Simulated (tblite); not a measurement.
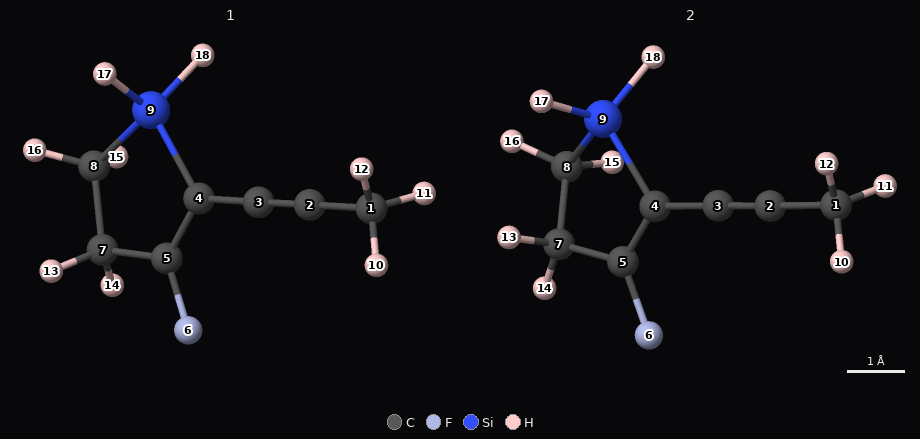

Two geometries of C₇H₉FSi, drawn at one scale. One is the start of a relaxation, the other its converged end. The picture is a ball-and-stick view, seen from a free direction.

Level of theory: tblite, GFN2-xTB geometry optimisation, gas phase. 

Which one is relaxed?

Structure 1 is the relaxed one. The energy falls by 63.2 kJ/mol in 86 geometry steps. The largest move after the best rigid fit is that of H13, 0.66 Å. Largest moves by element: H 0.66 Å, C 0.30 Å, Si 0.24 Å, F 0.15 Å. Near-neighbour distances that change, for instance: C1–C2 1.497 → 1.445 Å, C5–C7 1.446 → 1.493 Å, C4–C5 1.293 → 1.338 Å, C5–F6 1.392 → 1.353 Å. Bond angles that change, for instance: C7–C8–Si9 95.0° → 106.8°, H15–C8–H16 114.6° → 106.4°, C8–C7–H13 103.4° → 110.9°. Groups turn about C7–C8 by about 30°, C5–C7 by about 25°, C8–Si9 by about 20°.

The GFN2-xTB geometry optimisation behind this (18 atoms in its input) took 1.2 s of wall time on one thread of Arm Neoverse N1, with a peak memory of 0.18 GiB. The host was shared with other jobs, which can slow a run.
